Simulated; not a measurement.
## Single-point calculation of GdTl$_{3}$

The run: single-point calculation of GdTl$_{3}$ (Pm-3m, 4 atoms in the cell). Method and program: DFT PBE+U, scalar-relativistic, plane waves, PAW, Ueff = 7 eV on Gd f, spin-polarised.

It belongs to a series of runs on one base structure; here: bands on a fine mesh, Fermi surface. Figures and captions count atoms from 1; the log counts them from 0 in places.

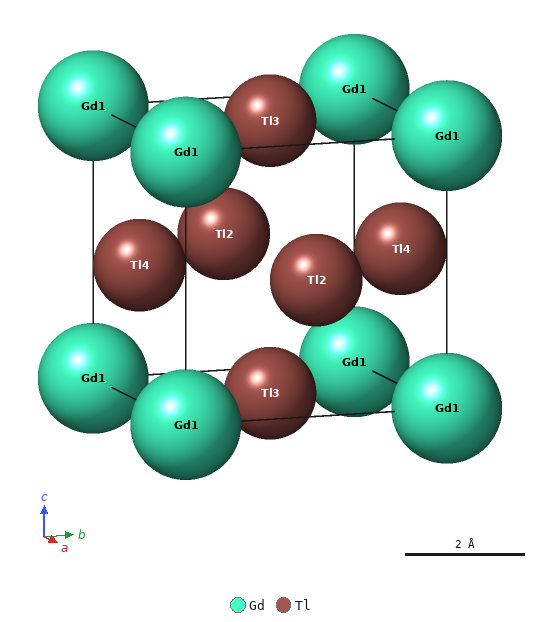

*The structure (spheres-only view of the cell of the calculation, seen slightly off an axis; atoms are numbered from 1 in the order of the input). An atom can appear more than once, as a periodic image.*

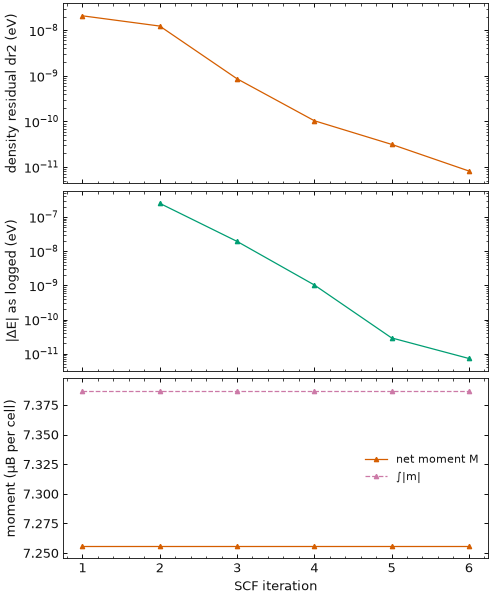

*Convergence of the self-consistent field: density residual dr2, size of the energy change and magnetic moment against the SCF iteration.*

The residual falls at every step. The net moment stays at 7.3 μB per cell.

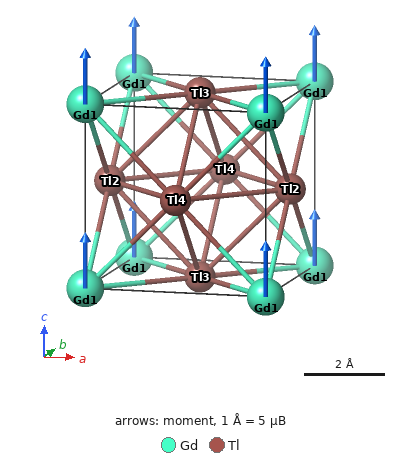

*Magnetic moments of the sites as blue arrows (ball-and-stick view of the cell of the calculation, seen slightly off an axis; atoms are numbered from 1 in the order of the input); small moments hardly show. The run is collinear, so the axis drawn is arbitrary.*

Site moments: Gd1 (7.18 μB). They are counted near the atoms and needn't add up to the moment of the cell.

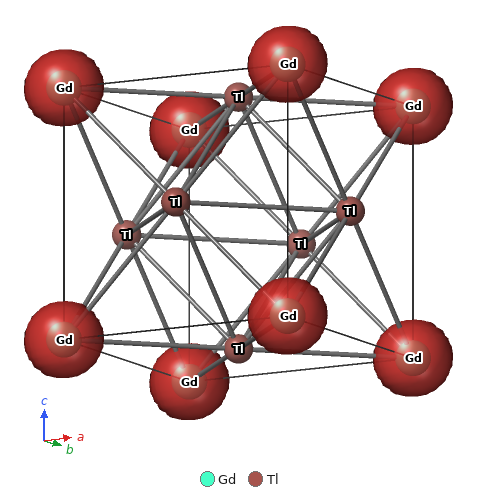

*Isosurface of the spin density at +1 e/Å³ (red), seen at an oblique angle. Sticks mark near contacts. The outline is the cell set on symmetry axes.*

The cell of the calculation (4 atoms) carries 7.3 μB net. The fields are those of the smooth PAW valence density.

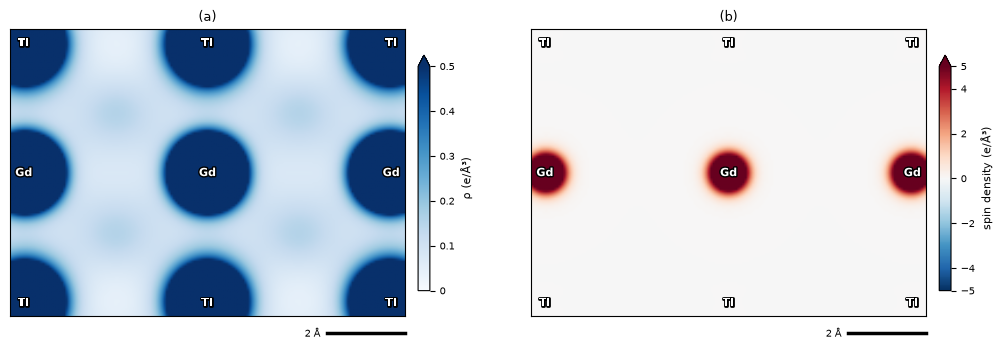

*(a) valence electron density; (b) spin density (up minus down) on the (101) plane of the conventional cell.*

The section cuts through Gd and Tl sites. Gd–Tl (3.32 Å): ρ is about 0.14 e/Å³ halfway. Away from the nuclei the density in this plane falls to 0.04 e/Å³ at its lowest. The cell of the calculation (4 atoms) carries 7.3 μB net.

The input and output of the run follow.

**The input**
```yaml
crystal:
  lattice:
    - [4.6899983482, 0.0, 0.0]
    - [0.0, 4.6899983482, 0.0]
    - [0.0, 0.0, 4.6899983482]
  atoms:
    - { symbol: Gd, position: [0.0, 0.0, 0.0], spin: 7.9 }
    - { symbol: Tl, position: [0.0, 0.5, 0.5] }
    - { symbol: Tl, position: [0.5, 0.5, 0.0] }
    - { symbol: Tl, position: [0.5, 0.0, 0.5] }
basis:
  ecutwfc: 420
  ecutrho_ratio: 4
kpoints:
  mp_grid: { grid: [6, 6, 6] }
hamiltonian:
  xc: pbe
  hubbard: { sites: [{ species: Gd, l: f, u_eff: 7.0 }] }
scf:
  occupations: { method: gaussian, width: 0.05 }
  lower_state_search: "off"
output:
  forces: true
  stress: true
  eigenvalues: true
  populations: true
  hubbard: { sites: [{ species: Gd, l: f }] }
  eigenstates:
    nscf_kmesh: { grid: [10, 10, 10] }
    de_dk: true
    e_range: [-2.5, 2.5]
  write_density: true
  write_potential: true
  elf: true
  volumetric_format: npy
magnetization:
  spin_polarized: true
checkpoint:
  read: start.run
  write: ck
  compress: false
  write_wavefunctions: false
  write_every: 100000
```

Command:
```bash
dft run input.yaml --threads 4 --pin off --max-ram 9216MiB --backend cpu --events-out ev --progress --plain --runs-dir out
```

**What the program printed**
```
Warning: checkpoint.read: spin seed differs: saved 44c3d0955c8f…, current 6c5a23625618…; the loaded state replaces the seed-built initial guess (but the starting_ns of a DFT+U solve that opens without the state's occupation matrices), so the run may converge into the producing seed's basin, or, where the symmetry group that follows from this deck's starting moments and starting_ns does not hold the saved magnetisation, lose that magnetisation at its first build. Where atoms have moved since the state was saved, this difference can also decide whether moments are moved with them. A self-consistent run of this deck without the state starts from its starting moments and, under a DFT+U term, its starting_ns
Gd: projections on atomic orbitals take those of the free atom [Kr 4d10] 4f7 5s2 5p6 5d1 6s2, of charge +0.00 (hamiltonian.pseudopotentials.projection_atoms); the dataset's partial waves leave at most 2.5e-4 of an orbital's norm unspanned inside its sphere
Tl: projections on atomic orbitals take those of the free atom [Xe 4f14] 5d10 6s2 6p1, of charge +0.00 (hamiltonian.pseudopotentials.projection_atoms); the dataset's partial waves leave at most 3.0e-5 of an orbital's norm unspanned inside its sphere
Engine: dft, x86_64-unknown-linux-gnu
Pseudopotentials: kind: paw
Pseudopotential: Gd, paw, valence charge 18, recommended cutoff 420 eV (normal), Gd.paw
Pseudopotential: Tl, paw, valence charge 13, recommended cutoff 420 eV (normal), Tl.paw
Functional definition: PBE
  parameter kappa = 0.804
  parameter beta = 0.06672455060314922
  exchange = pbe_x(kappa = kappa, mu = beta*pi^2/3)
  correlation = pbe_c(beta = beta)
Crystal: 4 atoms, lattice volume = 103.162 Å³
Basis set: ecut = 420 eV, 2007 PW (Γ), exchange–correlation on 64×64×64 points (8 copies of the dense FFT grid, shifted against one another)
Bands: 39, of which v1, the nominal top of the filled ones, is band 29 counted from 1 (28 counted from 0)
Symmetry: 48 space group operations
Space group: Pm-3m (ITA 221), of the structure as read, at distance tolerance 4.7e-5 Å
Magnetic group: BNS 221.92 (UNI 1594), of the structure as read, at distance tolerance 4.7e-5 Å
k-points: 20 of 216
Non-local potential: Gd, projectors of the file, l = 0: 3, l = 1: 2, l = 2: 2, l = 3: 3
Non-local potential: Tl, projectors of the file, l = 0: 2, l = 1: 2, l = 2: 2, l = 3: 1
PAW form: soft (Blöchl's): semilocal exchange-correlation on the pseudo side does not see the compensation charge
PAW one-centre angular grid: Gd, 590 points (default); XC on 64 Gauss nodes
PAW one-centre angular grid: Tl, 590 points (default); XC on 64 Gauss nodes
Initial density: read from a saved state, or passed on in memory by an earlier SCF of this step, an earlier step, the calling program or the single point that the run made first
Stability of the state it starts from, as read at its close in the collinear treatment: not read negative (Ritz values of 1 − χ₀K, real part plus size of imaginary part, from 0.97 to 1.6, by its mixing steps under the symmetry group of the SCF that read it); its run was given moments
Starting moments: Σ|m| = 7.9 μB on 1 of 4 sites; this step starts from the density that it was given
Initial wavefunctions: pseudopotential atomic-orbital guess
Functional: x = pbe(κ = 0.804, μ = 0.2195149727645171), c = pbe(β = 0.06672455060314922)
iter 1 solved again at ethr=4.77e-9 eV; its pass at ethr=3.10e-3 eV (dr2=2.72e-6 eV) is discarded
SCF iter   1: F=—  HF=-43665.483721 eV  |F-HF|=—  |Δ(HF+E_count)|=         —  Δρ=3.15e-6 (↑3.15e-6 ↓2.68e-6)  dr2=2.08e-8  dr2_m=3.31e-9  M=7.256 μB ∫|m|=7.387 μB  β_m=0.30  ethr=4.77e-9  ⟨swp⟩=4.5  Hψ=11791  notcnv=0
preconditioner: auto → Kerker (q_TF=auto, 2.471 Å⁻¹)  [metal: Δε(μ)=0.011 eV  Ē_g=13.636 eV  σ=0.050 eV  W_gap=0.12  n_scr=26 (ndim 8)  ℏωp=27.1 eV  f_vac=0.000  D(μ)=2.14/eV (n_scr^D=18)]
spin=Collinear: Kerker preconditioning applied to the charge; magnetization (m = ρ↑ − ρ↓) channel mixes plain (no charge-response kernel on spin).
SCF iter   2: F=—  HF=-43665.483722 eV  |F-HF|=—  |Δ(HF+E_count)|=   2.52e-7  Δρ=2.42e-6 (↑2.42e-6 ↓2.10e-6)  dr2=1.24e-8  dr2_m=2.00e-9  M=7.256 μB ∫|m|=7.387 μB  β_m=0.65  ethr=3.66e-11  ⟨swp⟩=2.0  Hψ=2206  notcnv=0
SCF iter   3: F=—  HF=-43665.483722 eV  |F-HF|=—  |Δ(HF+E_count)|=   1.94e-8  Δρ=5.20e-7 (↑5.20e-7 ↓4.69e-7)  dr2=8.66e-10  dr2_m=3.77e-11  M=7.256 μB ∫|m|=7.387 μB  β_m=0.80  ethr=2.17e-11  ⟨swp⟩=2.0  Hψ=2706  notcnv=0
SCF iter   4: F=—  HF=-43665.483722 eV  |F-HF|=—  |Δ(HF+E_count)|=   1.03e-9  Δρ=1.39e-7 (↑1.39e-7 ↓1.21e-7)  dr2=1.04e-10  dr2_m=3.62e-12  M=7.256 μB ∫|m|=7.387 μB  β_m=0.84  ethr=1.52e-12  ⟨swp⟩=2.0  Hψ=2403  notcnv=0
SCF iter   5: F=—  HF=-43665.483722 eV  |F-HF|=—  |Δ(HF+E_count)|=  2.91e-11  Δρ=7.12e-8 (↑7.12e-8 ↓5.63e-8)  dr2=3.15e-11  dr2_m=6.90e-13  M=7.256 μB ∫|m|=7.387 μB  β_m=0.79  ethr=1.00e-12  ⟨swp⟩=1.5  Hψ=1728  notcnv=0
SCF iter   6: F=-43665.483722 eV  HF=-43665.483722 eV  |F-HF|=3.64e-11  |Δ(HF+E_count)|=  7.28e-12  Δρ=3.12e-8 (↑3.12e-8 ↓2.96e-8)  dr2=8.21e-12  dr2_m=2.94e-14  M=7.256 μB ∫|m|=7.387 μB  ethr=1.00e-12  ⟨swp⟩=5.5  Hψ=6680  notcnv=0
SCF 1 converged in 6 iterations: F = -43665.483722 eV  dr2 = 8.21e-12
  greatest PAW one-centre occupation: 0.998 electrons in one spin orbital (limit 2), on the Gd atom at site 0 (counted from 0), in its partial waves of l = 0
NSCF: frozen V_eff on 56 k-points
SCF converged after 6 iterations
Magnetization: 7.2559 μB (32.1280 up, 24.8720 down)
Absolute magnetization: 7.3864 μB (∫|ρ↑−ρ↓|, with the PAW one-centre terms)
Spin contamination: 0.0201 ħ² per cell (⟨S²⟩ above its minimum at these occupations)
Per-site moments (μB) at R_I (Å): [(7.183130176829733, 1.3679859747534446), (-0.008330823989775202, 1.3679859747534446), (-0.00833082398977495, 1.3679859747534446), (-0.008330823989774777, 1.3679859747534446)]
Free energy (F): -43665.483722 eV
Harris-Foulkes:  -43665.483722 eV  (|F-HF|=3.64e-11)
Internal energy: -43665.481044 eV  (E = F + TS)
E sigma→0 (E₀):  -43665.482383 eV
Entropy (-TS):   -0.002678 eV (-0.669 meV/atom)
Fermi energy:    13.063939 eV
--- Per-component energies (eV) ---
  E_band       = 69.931391
  E_kinetic    = 1412.685721
  E_local      = -4374.987406  (includes V_loc(G=0)·N_el)
  E_nonlocal   = 1234.834421
  E_hartree    = 1715.086827
  E_xc         = -927.739459
  E_vxc        = -683.201139  (∫ρ·V_xc dr)
  E_hubbard    = 0.055040  (on-site DFT+U / exact-exchange correction)
  E_vhub       = -24.423913  (the Hubbard potential's part of the band-sum identity)
  E_paw        = -36943.555509  (= ΣΔE_a)
  E_vpaw       = -925.150009  (= ΣTr[D̂ρ^β])
  E_aug_tail   = 0.000101  (compensation charges beyond the density's cutoff)
  E_ewald      = -5781.860781
  E_smearing   = -0.002678  (= −TS)
  E_closure    = 0.000000  (closes the sum)
  Σ components = -43665.483722   (vs F -43665.483722, Δ=0.00e0)
--- Forces (eV/Å), atoms counted from 1 ---
  atom   1  Gd    -0.00000000     0.00000000     0.00000000
  atom   2  Tl     0.00000000    -0.00000000     0.00000000
  atom   3  Tl    -0.00000000     0.00000000     0.00000000
  atom   4  Tl     0.00000000    -0.00000000     0.00000000
  max |Σ_I F_I| component: 5.81e-29 eV/Å
--- Stress (GPa, compression-positive) ---
        4.033180      -0.000000       0.000000
       -0.000000       4.033180       0.000000
        0.000000       0.000000       4.033180
  P = ⅓ Tr σ = 4.0332 GPa (40.332 kbar)
--- Band table (eV; the first three rows and the last of 40) ---
  k-point 0 ↑: bands = ["-32.7608", "-10.1177", "-10.1177", "-10.1177", "1.0298", "1.0608", "1.0608", "1.0608", "1.2922", "1.2922", "1.6215", "1.6215", "1.6215", "1.8384", "1.8384", "2.0620", "2.1408", "2.1408", "2.1408", "3.0301", "3.9978", "3.9978", "3.9978", "4.0052", "4.0052", "4.0052", "4.0067", "9.1504", "9.1504", "11.7991", "11.7991", "11.7991", "15.0445", "15.0445", "15.0445", "15.6577", "15.6577", "16.4370", "17.1751"]
  k-point 1 ↑: bands = ["-32.7607", "-10.1275", "-10.1183", "-10.1183", "1.0764", "1.0816", "1.1191", "1.1191", "1.3132", "1.3432", "1.6041", "1.6290", "1.6290", "1.7996", "1.8378", "2.0250", "2.0581", "2.0581", "2.1408", "3.2546", "3.9981", "4.0019", "4.0019", "4.0060", "4.0081", "4.0081", "4.0086", "8.1769", "9.2771", "11.8158", "11.8158", "12.4661", "14.2844", "14.7969", "14.7969", "15.0290", "15.7889", "17.2233", "17.7772"]
  k-point 2 ↑: bands = ["-32.7604", "-10.1471", "-10.1195", "-10.1195", "1.1111", "1.2094", "1.2815", "1.2815", "1.3597", "1.4718", "1.5658", "1.6379", "1.6379", "1.6890", "1.8294", "1.8545", "1.8545", "1.9319", "2.1410", "3.8899", "3.9989", "4.0069", "4.0069", "4.0123", "4.0171", "4.0171", "4.0340", "6.5924", "9.6166", "11.7754", "11.7754", "12.7969", "13.4500", "14.8132", "14.8132", "14.9983", "15.9061", "17.2026", "17.6340"]
  k-point 19 ↓: bands = ["-29.6094", "-7.8350", "-7.8350", "-7.8350", "1.1895", "1.1895", "1.1895", "1.2064", "1.3946", "1.3946", "1.3946", "1.6769", "1.6769", "1.6769", "1.7222", "1.7222", "2.0655", "2.0655", "2.0655", "7.2816", "7.2816", "7.2816", "9.6948", "11.1680", "11.1680", "11.1680", "16.0236", "16.2399", "16.2399", "16.2399", "16.2825", "16.2825", "16.2825", "16.3386", "16.6879", "16.6879", "17.7198", "17.7198", "17.7198"]
Occupation matrices written to [file]
--- Löwdin populations: 4 sites ---
  site symbol       q [e]    m [muB]
     0     Gd     17.5865     7.3367
     1     Tl     13.1159    -0.0271
     2     Tl     13.1159    -0.0271
     3     Tl     13.1159    -0.0271
  spilling = 0.001156 (of n_electrons = 57.000000)
--- Occupation matrices: 1 shell (run DFT+U table (all-electron-ortho-atomic); ε = 8.82e-7) ---
  Gd0 f_4F: site group Oh (m-3m)
  Gd0 f_4F up     Tr n = 6.9970  λ = 0.999 0.999 0.999 1.000 1.000 1.000 1.000  [3× z(x2-y2) 0.33 (T2u 1.00) T2u(1.00) | xyz 1.00 (A2u 1.00) A2u(1.00) | 3× z3 0.33 (T1u 1.00) T1u(1.00)]
  Gd0 f_4F dn     Tr n = 0.0127  λ = 0.001 0.001 0.001 0.001 0.002 0.002 0.002  [3× z3 0.33 (T1u 1.00) T1u(1.00) | xyz 1.00 (A2u 1.00) A2u(1.00) | 3× z(x2-y2) 0.33 (T2u 1.00) T2u(1.00)]
  Tr n, λ and their labels are of the run-group-symmetrised matrices; stabiliser: 48 of 96 elements of G0×{1,Θ} (closed), max defect 4.0e-15 at τ = 1.9e-7
--- Fermi surface from the table of eigenstates, both spin states counted (twice the sheets' area in a run without spin) ---
  How far the three rows differ hints at the mesh's error and does not bound it.
  reading                E - E_F (eV)   area (Å⁻²)  resistivity times mean free path along x, y, z (Ω·m²), under one mean free path over the surface
  by tetrahedra                0.0134       20.741  1.4739e-15  1.4739e-15  1.4739e-15
  by the states' slopes  not read: the table lacks a row of a band that the level cuts (widen output.eigenstates.e_range, raise output.eigenstates.top_band)
  on every second point       -0.0386       16.072  1.9022e-15  1.9022e-15  1.9022e-15
```

**File populations.tsv**
```
# site	symbol	l	j	q_up	q_dn
# orbitals = lowdin
# n_electrons = 57.000000
# spilling = 0.001156
# projection_atom_Gd: [Kr 4d10] 4f7 5s2 5p6 5d1 6s2
# projection_atom_Tl: [Xe 4f14] 5d10 6s2 6p1
0	Gd	0_5S	-	0.967110	0.970701
0	Gd	0_6S	-	0.175638	0.157102
0	Gd	1_5P	-	2.982576	2.975934
0	Gd	2_5D	-	1.338235	1.005884
0	Gd	3_4F	-	6.998032	0.015242
1	Tl	0_6S	-	0.670644	0.681998
1	Tl	1_6P	-	0.900814	0.917575
1	Tl	2_5D	-	4.972939	4.971908
2	Tl	0_6S	-	0.670644	0.681998
2	Tl	1_6P	-	0.900814	0.917575
2	Tl	2_5D	-	4.972939	4.971908
3	Tl	0_6S	-	0.670644	0.681998
3	Tl	1_6P	-	0.900814	0.917575
3	Tl	2_5D	-	4.972939	4.971908
```

**Results in brief**

- outcome: converged
- space group (tolerance 0.01 Å): Pm-3m (221)
- electrons treated: 57
- free energy: −43665.4837 eV
- Fermi energy: 13.064 eV
- gap on the k-point mesh: none (metallic)
- net moment of the cell: 7.26 μB
- integrated absolute moment: 7.39 μB
- pressure: 4.03 GPa
- largest force (length of the vector): under 0.001 eV/Å
- hardware: 4 threads of Intel Xeon (Granite Rapids), 32 GiB of memory available, shared host
- wall time: 3.9 s (CPU time 14 s)
- peak memory: 0.75 GiB

**Notes**

DFT+U on an f shell has many self-consistent states, and spin–orbit coupling is left out here.
